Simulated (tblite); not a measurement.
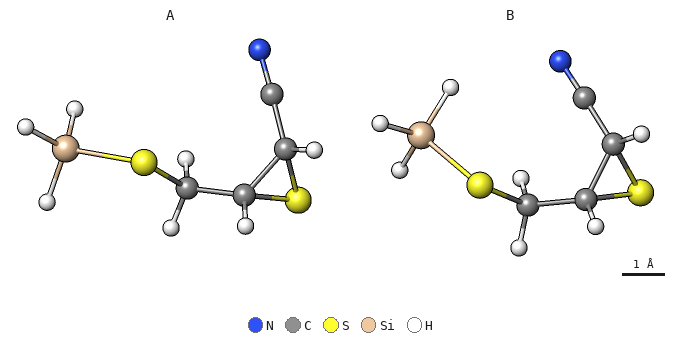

Two geometries of C₄H₇NS₂Si, drawn at one scale. One is the start of a relaxation, the other its converged end. Style: ball-and-stick. Shown face on.

Level of theory: tblite, GFN2-xTB geometry optimisation, gas phase. 

### Which of the two is the end point?

Structure B is the relaxed one. Over 110 geometry steps the energy falls by 29.7 kJ/mol. The atom that moves furthest after the best rigid fit is an H atom (1.16 Å). Largest moves by element: H 1.16 Å, N 1.01 Å, C 0.69 Å, S 0.56 Å, Si 0.49 Å. Near-neighbour distances that change, for instance: C–S 1.717 → 1.806 Å, C–S 1.735 → 1.821 Å, H–Si 1.477 → 1.450 Å, C–N 1.170 → 1.145 Å. Bond angles that change, for instance: S–Si–H 109.3° → 102.0°, C–C–S 120.5° → 116.1°, H–Si–H 111.6° → 115.3°. Groups turn about C–S by about 40°. The run took 3.1 s on 1 thread of Intel(R) Xeon(R) Processor @ 2.50GHz (shared host).
